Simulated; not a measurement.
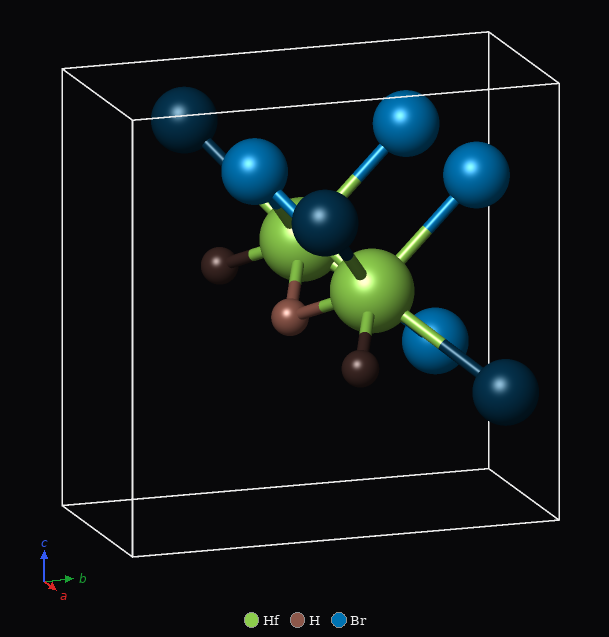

Ball-and-stick representation of a periodic structure, projected slightly off an axis. The simulation cell is outlined; an atom on or near a face, edge or corner is repeated at each equivalent position. Every bond is drawn to its end, so some atoms lie outside the box, in fainter colours.

Full input:
```yaml
crystal:
  lattice:
    - [3.4174150201, 0.0, 0.0]
    - [0.0, 5.0930476299, 5.0841449916]
    - [0.0, -5.0930476299, 5.0841449916]
  atoms:
    - { symbol: Hf, position: [0.0, 0.5617192763, 0.5617192763] }
    - { symbol: H, position: [0.5, 0.4518051827, 0.4518051827] }
    - { symbol: Br, position: [0.5, 0.7923749135, 0.3688572462] }
    - { symbol: Br, position: [0.5, 0.3688572462, 0.7923749135] }
    - { symbol: Br, position: [0.0, 0.8064203212, 0.8064203212] }
basis:
  ecutwfc: 420
kpoints:
  mp_grid: { grid: [8, 4, 4] }
  band_path:
    path:
      - [[0.0, 0.0, 0.0], [0.0, 0.5, -0.5], [0.0, 0.50087324, -0.49912676]]
      - [[0.0, 0.49912676, 0.49912676], [0.0, 0.0, 0.0], [0.5, 0.0, 0.0], [0.5, 0.49912676, 0.49912676]]
      - [[0.5, 0.50087324, -0.49912676], [0.5, 0.5, -0.5], [0.0, 0.5, -0.5]]
      - [[0.0, 0.0, 0.0], [0.0, 0.5, 0.0], [0.5, 0.5, 0.0], [0.5, 0.0, 0.0], [0.5, 0.5, -0.5]]
    npoints: 14
hamiltonian:
  xc: pbe
scf:
  occupations: { method: gaussian, width: 0.02 }
  n_extra_bands: 12
output:
  forces: true
  stress: true
  eigenvalues: true
  populations: true
  dos: { projected: true, de: 0.02, nscf_kmesh: { grid: [12, 6, 6] } }
  bader: true
  write_density: true
  write_potential: true
  elf: true
  volumetric_format: npy
```
Run as:
```sh
dft run input.yaml --threads 1 --pin off --max-ram 2560MiB --backend cpu --events-out ev --progress --plain --runs-dir out
```

Run with an electronic-structure code, DFT PBE, scalar-relativistic, plane waves, PAW and these settings: wavefunction cutoff 420 eV, an 8×4×4 k-point mesh, Gaussian smearing of 0.02 eV, no spin polarisation.

> List the Bader charges.

Hf +2.10 e; H -0.52 e; Br -0.55 to -0.47 e.

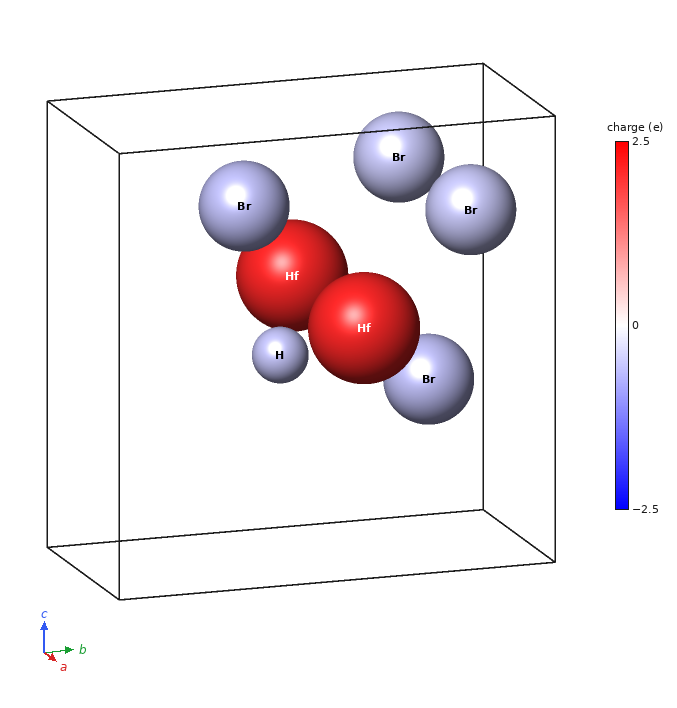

The atoms coloured by those charges.

The structure comes from a structure type filled with these elements by a generator (whether the compound takes this form wasn't checked). Earlier steps of the study, as a rule a relaxation of our own, may have changed the cell and positions, so they can lie some per cent off the listed ones. An electronic-structure calculation with the program was run on it.

Run time: the PBE single point behind this (5 atoms in its input) took 4.3 min on one thread of Intel Xeon at 2.5 GHz (Skylake/Cascade Lake), with a peak memory of 0.78 GiB. The host was shared with other jobs. The program was a development build.
